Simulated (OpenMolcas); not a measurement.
# A workflow on NH3 (ammonia)

Aim: a single-point energy (HF/ANO-S-VDZP), then a single-point energy (CASSCF(4,4)/ANO-S-VDZP), then the energy (CASPT2(4,4)/ANO-S-VDZP) of NH3 (ammonia). 

The results are computed with OpenMolcas 26.06.

### Step 1. The structure to begin with

The species is NH3 (4 atoms), meant as a singlet with charge 0. SMILES: `N`. The shape is that of a GFN2-xTB optimisation.

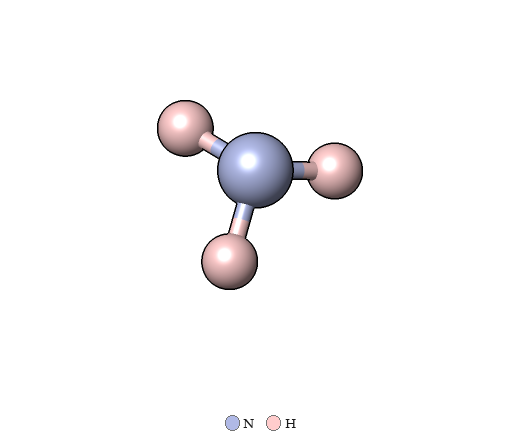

The structure, seen from a chosen angle (nitrogen light blue, hydrogen pink).

### Step 2. A single-point energy at HF/ANO-S-VDZP (run 1)

Input file geom.xyz:

```xyz
4

N     -0.068160     0.242830     0.108060
H      0.491930    -0.300470     0.753380
H     -0.891960    -0.300620    -0.118350
H      0.468190     0.358250    -0.743090
```

Input file step1.inp:

```
&GATEWAY
  Coord=geom.xyz
  Basis=ANO-S-VDZP
  Group=NoSym

&SEWARD

&SCF
  PrOrbitals=1 1
```

On the command line:

```bash
$ export MOLCAS_MEM=1860
$ pymolcas step1.inp > step1.log
```

The log of the run, cut to the lines that bear on the results:

```text
--- Start Module: gateway ---
[...]
--- Stop Module: gateway /rc=_RC_ALL_IS_WELL_ ---
--- Start Module: seward ---
[...]
      Basis functions           29
--- Stop Module: seward /rc=_RC_ALL_IS_WELL_ ---
--- Start Module: scf ---
[...]
       Convergence after  10 Iterations
[...]
::    Total SCF energy                                -56.2091196334
[...]
      Total spin, S                                     0.0000000000
[...]
      Total electronic charge=   10.000000
      Total            charge=   -0.000000
[...]
      Dipole Moment (debye):
      Origin of the operator (angstrom)=   -0.0520    0.1853    0.0825
                   X=  3.9880E-01               Y= -1.4221E+00               Z= -6.3256E-01           Total=  1.6067E+00
      Quadrupole Moment (debye*angstrom):
[...]
--- Stop Module: scf /rc=_RC_ALL_IS_WELL_ ---
[...]
```

It took 1.8 s on 1 thread of Arm Neoverse V1, shared host; peak memory 0.37 GiB.

### Step 3. The energy at CASSCF(4,4)/ANO-S-VDZP (run 2)

geom.xyz is that of step 2.

Input file step2.input:

```
&GATEWAY
 Coord=geom.xyz
 Basis=ANO-S-VDZP
 Group=NoSym

&SEWARD

&RASSCF
 FileOrb=$CurrDir/step1.ScfOrb
 Spin=1
 Nactel=4 0 0
 Inactive=3
 Ras2=4
 OrbListing=Nothing
 OrbAppear=Compact
```

On the command line:

```bash
$ export MOLCAS_MEM=1860
$ pymolcas step2.input > step2.log
```

The log of the run, cut to the lines that bear on the results:

```text
--- Start Module: gateway ---
[...]
--- Stop Module: gateway /rc=_RC_ALL_IS_WELL_ ---
--- Start Module: seward ---
[...]
      Basis functions           29
--- Stop Module: seward /rc=_RC_ALL_IS_WELL_ ---
--- Start Module: rasscf ---
[...]
      Number of active orbitals                  4
[...]
      Spin quantum number                      0.0
[...]
      Active orbitals                            4
[...]
      Number of CSFs                            20
[...]
      Number of root(s) required                 1
[...]
      Convergence after 22 iterations
[...]
      printout of CI-coefficients larger than  0.05 for root  1
      energy=     -56.249016
      conf/sym  1111     Coeff  Weight
             1  2200  -0.99048 0.98105
             6  2020   0.06690 0.00448
            10  udud   0.08409 0.00707
            14  0202   0.06844 0.00468
      Natural orbitals and occupation numbers for root  1
      sym 1:   1.980074   1.981823   0.019507   0.018595
      ************************************************************************************************************************
      *                                                    Final results                                                     *
[...]
::    RASSCF root number  1 Total energy:    -56.24901610
[...]
      Total electronic charge=   10.000000
      Total            charge=   -0.000000
[...]
      Dipole Moment (debye):
      Origin of the operator (angstrom)=   -0.0520    0.1853    0.0825
                   X=  3.2673E-01               Y= -1.3918E+00               Z= -6.1807E-01           Total=  1.5575E+00
      Quadrupole Moment (debye*angstrom):
[...]
--- Stop Module: rasscf /rc=_RC_ALL_IS_WELL_ ---
[...]
```

Run time: 2.2 s. Hardware: 1 thread of Arm Neoverse V1, shared host; peak memory 0.37 GiB.

### Step 4. The energy at CASPT2(4,4)/ANO-S-VDZP (ipea shift 0.25 Eh, pt2 variant SS) (run 3)

geom.xyz is that of step 3.

Input file step3.input:

```
* H3N CASPT2

&GATEWAY
 Coord=geom.xyz
 Basis=ANO-S-VDZP
 Group=NoSym

&SEWARD

&RASSCF
 FileOrb=$CurrDir/step2.RasOrb
 Spin=1
 Nactel=4 0 0
 Inactive=3
 Ras2=4
 OrbListing=Nothing
 OrbAppear=Compact

&CASPT2
 Imaginary=0.2
```

On the command line:

```bash
$ export MOLCAS_MEM=1860
$ pymolcas step3.input > step3.log
```

The log of the run, cut to the lines that bear on the results:

```text
--- Start Module: gateway ---
[...]
--- Stop Module: gateway /rc=_RC_ALL_IS_WELL_ ---
[...]
      Basis functions           29
[...]
--- Start Module: rasscf ---
[...]
      Number of active orbitals                  4
[...]
      Spin quantum number                      0.0
[...]
      Active orbitals                            4
[...]
      Number of CSFs                            20
[...]
      Number of root(s) required                 1
[...]
      Convergence after  4 iterations
[...]
      printout of CI-coefficients larger than  0.05 for root  1
      energy=     -56.249016
      conf/sym  1111     Coeff  Weight
             1  2200  -0.99048 0.98105
             6  2020   0.06691 0.00448
            10  udud   0.08409 0.00707
            14  0202   0.06844 0.00468
      Natural orbitals and occupation numbers for root  1
      sym 1:   1.980074   1.981823   0.019508   0.018596
      ************************************************************************************************************************
      *                                                    Final results                                                     *
[...]
::    RASSCF root number  1 Total energy:    -56.24901610
[...]
      Total electronic charge=   10.000000
      Total            charge=   -0.000000
[...]
      Dipole Moment (debye):
      Origin of the operator (angstrom)=   -0.0520    0.1853    0.0825
                   X=  3.2672E-01               Y= -1.3918E+00               Z= -6.1807E-01           Total=  1.5575E+00
      Quadrupole Moment (debye*angstrom):
[...]
--- Stop Module: rasscf /rc=_RC_ALL_IS_WELL_ ---
--- Start Module: caspt2 ---
[...]
      E2 (Variational):          -0.1444879407
      Total energy:             -56.3935040425
[...]
      Reference weight:           0.95646
[...]
::    CASPT2 Root  1     Total energy:    -56.39350404
[...]
--- Stop Module: caspt2 /rc=_RC_ALL_IS_WELL_ ---
[...]
```

Wall time 1.9 s (1 thread of Arm Neoverse V1, shared host); peak memory 0.37 GiB.

### Step 5. Outcome

```
                                                     quantity         value
                           run 1, HF/ANO-S-VDZP: total energy  -56.20912 Eh
                          run 1, HF/ANO-S-VDZP: dipole moment        1.61 D
                            run 1, HF/ANO-S-VDZP: HOMO energy     -11.67 eV
                            run 1, HF/ANO-S-VDZP: LUMO energy       2.91 eV
                          run 1, HF/ANO-S-VDZP: HOMO–LUMO gap      14.59 eV
                  run 2, CASSCF(4,4)/ANO-S-VDZP: total energy  -56.24902 Eh
run 2, CASSCF(4,4)/ANO-S-VDZP: dipole moment (CASSCF density)        1.56 D
                  run 3, CASPT2(4,4)/ANO-S-VDZP: total energy  -56.39350 Eh
run 3, CASPT2(4,4)/ANO-S-VDZP: dipole moment (CASSCF density)        1.56 D
```
